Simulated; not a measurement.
# TiO2 monolayer (2H): relaxing the cell for a phonon run

Task: relax TiO2 monolayer (2H) tightly.

Calculated with an electronic-structure code; DFT LDA, scalar-relativistic, plane waves, PAW.

## Step 1: Starting point

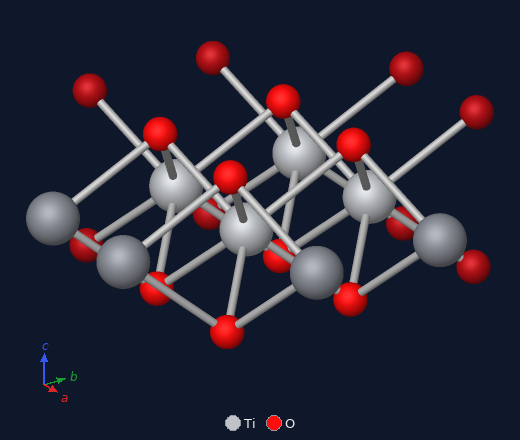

The starting structure, seen slightly off an axis (titanium light grey, oxygen red). 2×2×1 cells are drawn. Some periodic images of atoms are drawn too.

The cell holds 3 atoms: 1 Ti and 2 O. Its edges and angles: a = 3.020 Å, b = 3.020 Å, c = 20.000 Å, α = 90.0°, β = 90.0°, γ = 120.0°. Vacuum lies along c.

## Step 2: A coarse first look

A quick single point on a coarse mesh tells whether the cell has a gap and how far it is from rest, which sets the k mesh and smearing that follow.

The program solves this slab on a cell height of its own, 28.7 Å, in place of the one typed.

Input file input.yaml:

```yaml
crystal:
  lattice:
    - [3.02, 0.0, 0.0]
    - [-1.51, 2.6154, 0.0]
    - [0.0, 0.0, 20.0]
  atoms:
    - { symbol: Ti, position: [0.333333, 0.666667, 0.5] }
    - { symbol: O, position: [0.666667, 0.333333, 0.56125] }
    - { symbol: O, position: [0.666667, 0.333333, 0.43875] }
  periodic: [true, true, false]
kpoints:
  mp_grid: { grid: [9, 9, 1] }
hamiltonian:
  xc: lda
scf:
  occupations: { method: gaussian, width: 0.1 }
output:
  forces: true
  stress: true
  eigenvalues: true
```

Started as:

```sh
$ dft run input.yaml --threads 8 --pin off --max-ram 14336MiB --backend cpu --events-out ev --progress --plain --runs-dir out
```

Numbers of over 12 decimals in the logs are rounded to 6 here.

The log of the run:

```text
[...]
--- Band table (eV; the first three rows and the last of 12) ---
  k-point 0: bands = [... 8 lower, -11.2606, -10.2219, -10.2219, -9.2581, -6.5569, -5.6804, -5.6804, -5.5323]
  k-point 1: bands = [... 8 lower, -11.1471, -10.4864, -10.3740, -9.1595, -6.8767, -5.7145, -5.6133, -5.5643]
  k-point 2: bands = [... 8 lower, -11.0046, -10.8581, -10.7171, -9.1378, -7.4671, -5.7839, -5.5754, -5.4557]
  k-point 11: bands = [... 8 lower, -11.7257, -11.5713, -10.5703, -9.5069, -7.8561, -6.5321, -5.0579, -5.0420]
[key lines of the parts left out:]
SCF converged after 8 iterations
Free energy (F): -3562.283370 eV
Fermi energy:    -8.565158 eV
P = ½ c Tr σ = -15.1736 N/m
```

Elapsed: 0.9 s, on 8 threads of Intel Xeon 6975P-C (Granite Rapids), shared host; peak memory 0.55 GiB.

This step gave:

* gap on the k-mesh: 1.075 eV
* direct gap on mesh: 1.228 eV
* area per atom: 2.633 Å²

The coarse mesh shows a gap of 1.07 eV.

## Step 3: Rough relaxation

The start is far from rest, so a relaxation with loose tolerances brings it close first.

The program solves this slab on a cell height of its own, 28.7 Å, in place of the one typed.

Edit input.yaml of step 2 so:

```diff
@@ -20 +20,6 @@
   eigenvalues: true
+relax:
+  adjacent_minimum: "off"
+  f_tol: 0.05
+  max_steps: 80
+  cell: { stress_2d_tol: 0.02 }
```

The log of the run:

```text
[...]
Crystal: 3 atoms, lattice volume = 226.687 Å³
Basis set: ecut = 420 eV, 4367 PW (Γ)
Bands: 16, of which v1, the nominal top of the filled ones, is band 12 counted from 1 (11 counted from 0)
Symmetry: 12 space group operations
[...]
k-points: 12 of 81 (time reversal used)
[...]
F+E_penalty+E_count = -3563.26385855 eV   max|allowed force component| = 8.157e-4 eV/Å   (the final SCF, on the basis selected at the relaxed cell)
  cell:  # Å, volume = 198.2303 Å³
    - [2.824091, 0, 0]
    - [-1.412046, 2.445735, 0]
    - [0, 0, 28.700000]
  atoms:
    - { symbol: Ti, position: [0.333333, 0.666667, 0.348432] }
    - { symbol: O, position: [0.666667, 0.333333, 0.387117] }
    - { symbol: O, position: [0.666667, 0.333333, 0.309748] }
[key lines of the parts left out:]
SCF converged after 9 iterations
Free energy (F): -3563.263859 eV
Fermi energy:    -8.302298 eV
P = ½ c Tr σ = -0.0105 N/m
```

The job ended after 10 s (8 threads; peak memory 0.62 GiB).

Relaxation path:

| step | energy less that of the first step (eV) | largest force component (eV/Å) | volume (Å³) |
| --- | --- | --- | --- |
| 1 | 0.0000 | 3.2839 | 226.69 |
| 2 | -0.8174 | 0.7683 | 213.38 |
| 3 | -0.9782 | 0.0155 | 193.69 |
| 4 | -0.9917 | 0.1148 | 199.40 |
| 5 | -0.9930 | 0.0283 | 198.85 |
| 6* | -0.9802 | 0.0261 | 198.85 |
| 7 | -0.9811 | 0.0007 | 198.23 |
| 8* | -0.9805 | 0.0008 | 198.23 |

Relaxation steps marked * repeat the geometry before them on a plane-wave basis chosen anew for their cell, so energy and pressure can jump there.

Forces are held to the 12 operations that the run works with; a distortion that breaks them can't arise in this run.

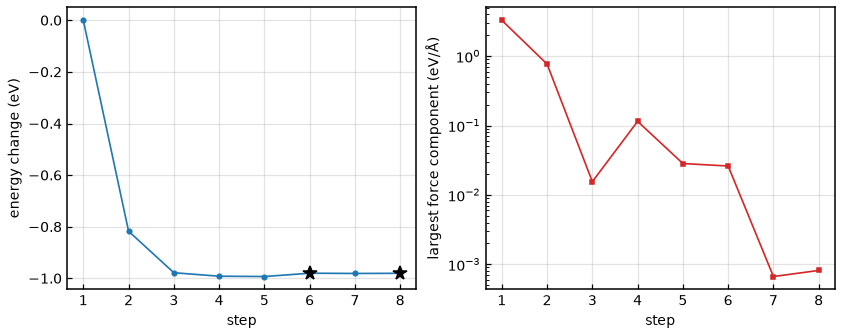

Energy and largest force along the relaxation. Stars mark steps on a basis chosen anew.

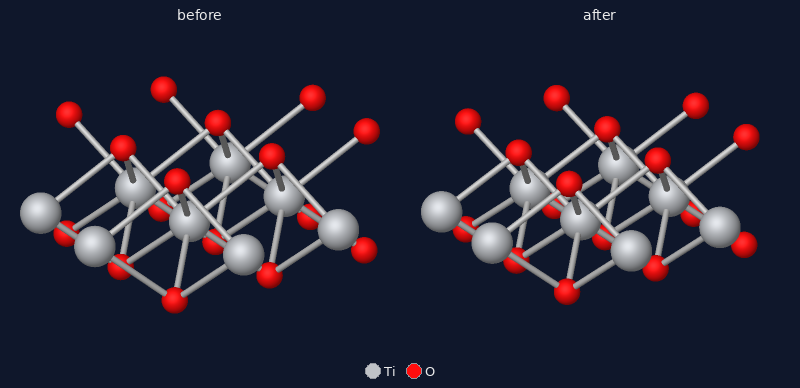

Before and after, at one scale.

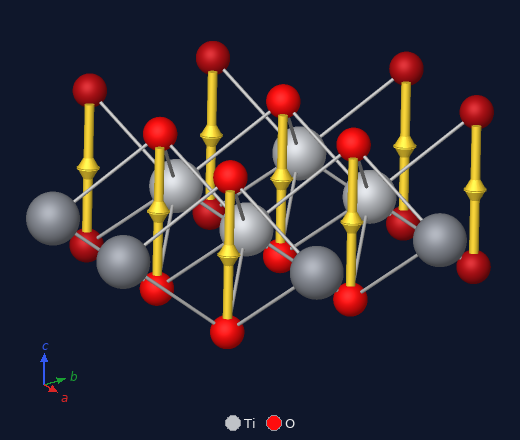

Displacements in the relaxation, exaggerated, measured against the changing cell; the longest in the cell stands for 0.11 Å. 2×2×1 cells are drawn. Some periodic images of atoms are drawn too.

| cell as run | before | after | change |
| --- | --- | --- | --- |
| a (Å) | 3.020 | 2.824 | -6.5 % |
| b (Å) | 3.020 | 2.824 | -6.5 % |

The atoms that moved most (Å, along periodic axes as changes of fractional coordinates times the final cell, across vacuum about the mean position):

| atom | dx | dy | dz | length |
| --- | --- | --- | --- | --- |
| O2 | 0.000 | 0.000 | -0.115 | 0.115 |
| O3 | 0.000 | 0.000 | 0.115 | 0.115 |

The relaxed structure:

```cif
data_structure
_symmetry_space_group_name_H-M 'P 1'
_symmetry_Int_Tables_number 1
_cell_length_a 2.8241
_cell_length_b 2.8241
_cell_length_c 28.7000
_cell_angle_alpha 90.000
_cell_angle_beta 90.000
_cell_angle_gamma 120.000
_cell_volume 198.23
loop_
_atom_site_label
_atom_site_type_symbol
_atom_site_fract_x
_atom_site_fract_y
_atom_site_fract_z
_atom_site_occupancy
Ti1 Ti 0.33333 0.66667 0.34843 1
O2 O 0.66667 0.33333 0.38712 1
O3 O 0.66667 0.33333 0.30975 1
```

This step gave:

- gap on the k-mesh: 1.201 eV
- direct gap on mesh: 1.303 eV
- area per atom: 2.302 Å²

The relaxation ends with a largest force component of 8.2e-4 eV/Å.

## Step 4: Bringing the structure to rest

The cell and atoms are relaxed, since residual forces and stress would shift the frequencies.

Input file input.yaml:

```yaml
crystal:
  lattice:
    - [2.8240912217, 0.0, 0.0]
    - [-1.4120456109, 2.4457347406, 0.0]
    - [0.0, 0.0, 28.7]
  atoms:
    - { symbol: Ti, position: [0.3333333333, 0.6666666667, 0.3484320557] }
    - { symbol: O, position: [0.6666666667, 0.3333333333, 0.3871166012] }
    - { symbol: O, position: [0.6666666667, 0.3333333333, 0.3097475103] }
  periodic: [true, true, false]
kpoints:
  mp_grid: { grid: [12, 12, 1] }
hamiltonian:
  xc: lda
scf:
  occupations: { method: gaussian, width: 0.02 }
output:
  forces: true
  stress: true
  eigenvalues: true
  write_density: true
  write_potential: true
  elf: true
  volumetric_format: npy
relax:
  adjacent_minimum: "off"
  f_tol: 0.005
  max_steps: 80
  cell: { stress_2d_tol: 0.02 }
```

The log of the run:

```text
[...]
Crystal: 3 atoms, lattice volume = 198.230 Å³
Basis set: ecut = 420 eV, 3899 PW (Γ)
Bands: 16, of which v1, the nominal top of the filled ones, is band 12 counted from 1 (11 counted from 0)
Symmetry: 12 space group operations
[...]
k-points: 19 of 144 (time reversal used)
[...]
SCF iter   1: F=—  HF=-3563.291811 eV  |F-HF|=—  |Δ(HF+E_count)|=         —  Δρ=9.10e-3  dr2=1.07e-1  ethr=1.77e-3  ⟨swp⟩=13.9  Hψ=2840  notcnv=0
[...]
SCF iter   9: F=-3563.263873 eV  HF=-3563.263873 eV  |F-HF|=9.23e-11  |Δ(HF+E_count)|=   2.23e-9  Δρ=3.80e-7  dr2=1.46e-10  ethr=5.71e-12  ⟨swp⟩=9.1  Hψ=2185  notcnv=0
SCF 1 converged in 9 iterations: F = -3563.263873 eV  dr2 = 1.46e-10
[...]
relax step   1: F+E_penalty+E_count = -3563.26387322 eV  Δ(F+E_penalty+E_count) = +0.000e0 eV  max|allowed force component| = 8.926e-4 eV/Å  Δτ_max = 0.0000 Å  P = -0.010 N/m  Ω = 198.230 Å³  fix = [c, alpha, beta]  reactions: c -0.000 N/m  (9 SCF iters, dr2 threshold 1.00e-7 eV, accepted)
[...]
SCF iter   1: F=—  HF=-3563.263799 eV  |F-HF|=—  |Δ(HF+E_count)|=         —  Δρ=9.29e-7  dr2=1.11e-9  ethr=1.71e-7  ⟨swp⟩=6.5  Hψ=4325  notcnv=0
eigensolver tolerance schedule: the retry pair's looser diagonalisation over-reported the residual by 37055.76 of it (diagonalisation noise at an unbounded share of the residual, at the tolerance the schedule requests for it); recorded, not acted on — ethr = c·dr2/N_el stays at c = 1.0e-1
[...]
SCF iter   2: F=—  HF=-3563.263873 eV  |F-HF|=—  |Δ(HF+E_count)|=   7.45e-5  Δρ=9.49e-7  dr2=1.50e-9  ethr=4.61e-12  ⟨swp⟩=6.9  Hψ=1287  notcnv=0
[...]
SCF iter   7: F=-3563.263873 eV  HF=-3563.263873 eV  |F-HF|=1.91e-11  |Δ(HF+E_count)|=  2.00e-11  Δρ=1.83e-8  dr2=3.37e-13  ethr=1.00e-12  ⟨swp⟩=10.7  Hψ=2321  notcnv=0
SCF 2 converged in 7 iterations: F = -3563.263873 eV  dr2 = 3.37e-13
relax step   2: F+E_penalty+E_count = -3563.26387322 eV  Δ(F+E_penalty+E_count) = -9.004e-11 eV  max|allowed force component| = 8.994e-4 eV/Å  Δτ_max = 0.0000 Å  P = -0.010 N/m  Ω = 198.230 Å³  fix = [c, alpha, beta]  reactions: c -0.000 N/m  stress off target by 9.80e-3 N/m on what of the cell is left free  SCF on the basis re-selected at this cell (its energy is not comparable with the rows above)  (7 SCF iters)
basis re-selected at this cell: Δ(F+E_penalty+E_count) = -9.004e-11 eV, ΔP = -0.000 N/m vs the last step (what re-selecting the basis moved, of the pressure what is left beyond the Pulay correction that the steps carried, after the strain that the cell walked since its last selection, with what the two solves' SCF thresholds leave and, on support functions, any second-order correction that the steps lacked; it is no  [...]
WARN: The output density's exchange-correlation potential varies sharply where the density is thin. Do not read a vacuum level from v_tot or v_xc, or from such a field of the output density. On a cell that repeats whose density bears no net charge and no dipole along the vacuum's axis use v_es (v_loc + v_h of the components); under efield.dipole_correction with no amplitude use v_es + v_field, which holds any externa [...]
SCF converged after 7 iterations
Free energy (F): -3563.263873 eV
[...]
Internal energy: -3563.263873 eV  (E = F + TS)
E sigma→0 (E₀):  -3563.263873 eV
Fermi energy:    -8.301799 eV
[...]
--- Forces (eV/Å), atoms counted from 1 ---
  atom   1  Ti     0.00000000    -0.00000000    -0.00000000
  atom   2  O      0.00000000     0.00000000    -0.00089942
  atom   3  O      0.00000000    -0.00000000     0.00089942
  max |Σ_I F_I| component: 4.63e-16 eV/Å
--- 2D stress c σ (N/m, compression-positive) ---
       -0.009800      -0.000000      -0.000000
       -0.000000      -0.009800       0.000000
        0.000000       0.000000       0.000000
  P = ½ c Tr σ = -0.0098 N/m
--- Band table (eV; the first three rows and the last of 19) ---
  k-point 0: bands = [... 8 lower, -11.9364, -10.5107, -10.5107, -9.1975, -5.6261, -4.3868, -4.3868, -4.3743]
  k-point 1: bands = [... 8 lower, -11.8406, -10.7104, -10.6259, -9.0865, -5.8657, -4.4443, -4.4086, -4.2905]
  k-point 2: bands = [... 8 lower, -11.5757, -11.1327, -10.9161, -8.9521, -6.4336, -4.4936, -4.4640, -4.1481]
  k-point 18: bands = [... 8 lower, -12.1476, -11.9654, -10.6472, -9.3143, -7.5053, -5.7808, -3.5299, -3.5132]
--- Relaxed structure (1 steps of the walk, 1 accepted, 1 SCFs on fresh bases) ---
[...]
cell:  # Å, volume = 198.2303 Å³
    - [2.824091, 2.8867476749810406e-11, 0.0]
    - [-1.412046, 2.445735, 0.0]
    - [0.0, 0.0, 28.7]
  atoms:
    - { symbol: Ti, position: [0.333333, 0.666667, 0.348432] }
    - { symbol: O, position: [0.666667, 0.333333, 0.387117] }
    - { symbol: O, position: [0.666667, 0.333333, 0.309748] }
```

The job ended after 3.4 s (8 threads; peak memory 0.58 GiB).

Little changed from the start: no atom moved by 0.005 Å and no cell edge by 0.1 %.

This step gave:

| Quantity | Value |
| --- | --- |
| gap on the k-mesh | 1.177 eV |
| direct gap on mesh | 1.347 eV |

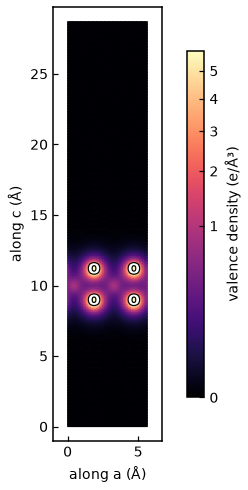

Valence density in the ac plane at fractional y = 0.333, with atoms of O within 0.2 Å of it. It is the smooth field of the valence electrons, not physical close to the nuclei. The colour scale is stretched toward low values.

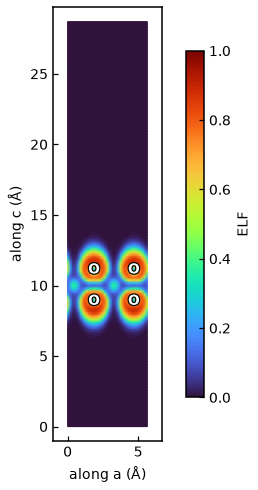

ELF in the ac plane at fractional y = 0.333, with atoms of O within 0.2 Å of it. It is the smooth field of the valence electrons, not physical close to the nuclei.

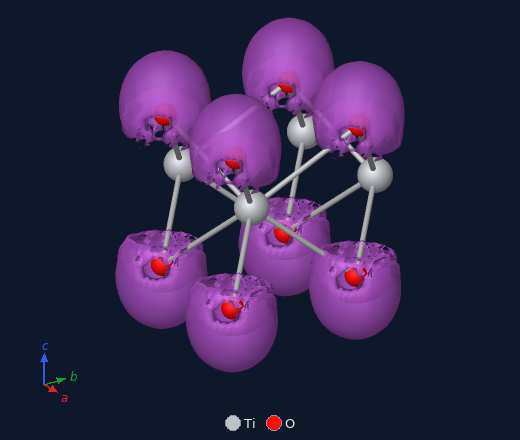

Surface of ELF = 0.81. 2×2×1 cells are drawn.

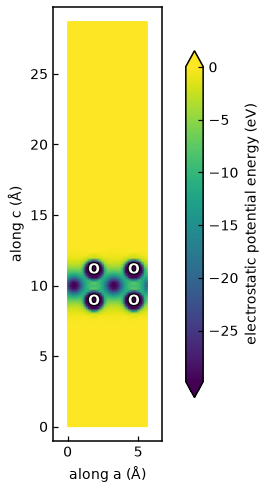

Electrostatic potential energy in the ac plane at fractional y = 0.333, with atoms of O within 0.2 Å of it. With pseudopotentials it is smooth inside the atoms' cores, unlike the true potential.

## Step 5: Relaxing to small forces for the phonons

Phonons need a cell at rest on their own settings, so the relaxation is repeated with tight tolerances on forces and stress, using the mesh and the filling of the phonon run that follows.

Edit input.yaml of step 4 so:

```diff
@@ -15,3 +15,3 @@
 scf:
-  occupations: { method: gaussian, width: 0.02 }
+  occupations: { method: fixed }
 output:
@@ -26,4 +26,4 @@
   adjacent_minimum: "off"
-  f_tol: 0.005
-  max_steps: 80
-  cell: { stress_2d_tol: 0.02 }
+  f_tol: 0.001
+  max_steps: 60
+  cell: { stress_2d_tol: 0.002 }
```

The log of the run:

```text
[...]
Crystal: 3 atoms, lattice volume = 198.230 Å³
Basis set: ecut = 420 eV, 3899 PW (Γ)
Bands: 16, of which v1, the nominal top of the filled ones, is band 12 counted from 1 (11 counted from 0)
Symmetry: 12 space group operations
[...]
k-points: 19 of 144 (time reversal used)
[...]
--- Relaxed structure (3 steps of the walk, 3 accepted, 1 SCFs on fresh bases) ---
[...]
cell:  # Å, volume = 198.2180 Å³
    - [2.824004, 2.8866581018449886e-11, 0]
    - [-1.412002, 2.445659, 0]
    - [0, 0, 28.7]
  atoms:
    - { symbol: Ti, position: [0.333333, 0.666667, 0.348432] }
    - { symbol: O, position: [0.666667, 0.333333, 0.387116] }
    - { symbol: O, position: [0.666667, 0.333333, 0.309748] }
[key lines of the parts left out:]
SCF converged after 9 iterations
Free energy (F): -3563.263842 eV
Fermi energy:    -8.890062 eV
P = ½ c Tr σ = -0.0004 N/m
```

The job ended after 6 s (8 threads; peak memory 0.58 GiB).

Little changed from the start: no atom moved by 0.005 Å and no cell edge by 0.1 %.

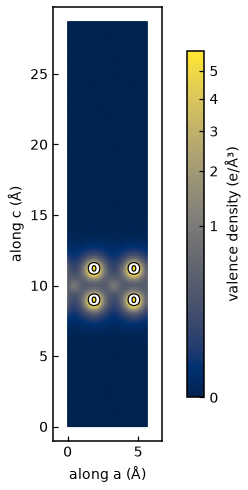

Valence density in the ac plane at fractional y = 0.333, with atoms of O within 0.2 Å of it. It is the smooth field of the valence electrons, not physical close to the nuclei. The colour scale is stretched toward low values.

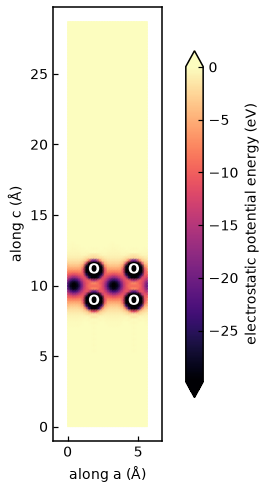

Electrostatic potential energy in the ac plane at fractional y = 0.333, with atoms of O within 0.2 Å of it. With pseudopotentials it is smooth inside the atoms' cores, unlike the true potential.

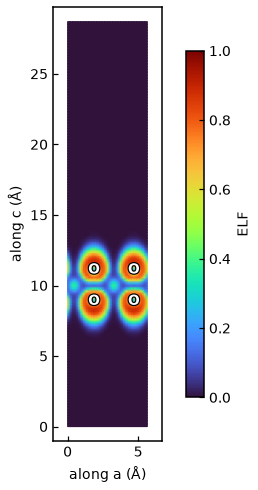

ELF in the ac plane at fractional y = 0.333, with atoms of O within 0.2 Å of it. It is the smooth field of the valence electrons, not physical close to the nuclei.

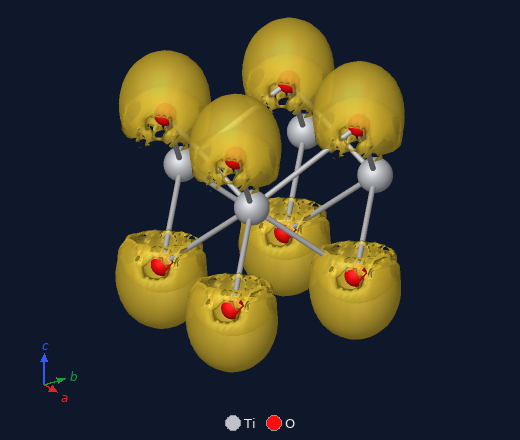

Surface of ELF = 0.81. 2×2×1 cells are drawn.

The largest force component left is 0.21 meV/Å, within the tolerances set.

## Step 6: Summary of results

- space group after relaxation (within 0.01 Å): P-6m2
- lattice constant a: 2.824 Å
- lattice constant b: 2.824 Å
- area per atom: 2.30 Å²
- gap on the k-mesh: 1.18 eV

The largest force component left is 0.21 meV/Å, within the tolerances set. The relaxation keeps the symmetry of its start, so it says nothing on stability against lower symmetry. The starting cell was built on a prototype and not taken from a measurement.

[Logs are printed without paths, hosts, clocks, repeated set-up lines and the standing remarks that a program may print on its own settings, such as how far it seeks lower states.]

[Hosts, paths, dates, database ids (printed as entryN), source tags and the programs' standing remarks are cut or masked in the printed files.]
